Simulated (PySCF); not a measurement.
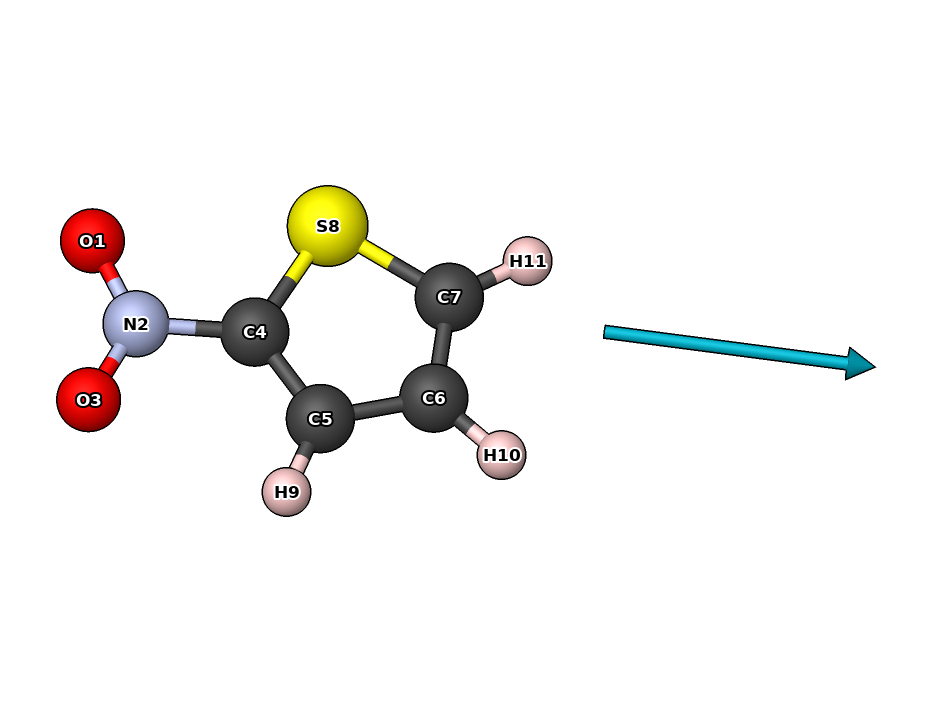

The arrow beside the molecule shows the direction of the dipole moment, from the negative to the positive end (its length means nothing). Computed geometry: PBE0-D3(BJ)/def2-SVP optimisation. No frequency run is at hand to confirm it as a minimum. Level of theory: KT2/pcSseg-1, gas phase (PySCF 2.14.0).

Question: Estimate the dipole moment.

Answer: 4.58 D; it points from the side of O1, O3 to the side of H10, H11 (the outermost atoms at the two ends).

Time and hardware: the KT2/pcSseg-1 NMR shielding run behind this (11 atoms in its input) took 20 s of wall time on one thread of Arm Neoverse V2, with a peak memory of 0.87 GiB. The host was shared with other jobs, which can slow a run.
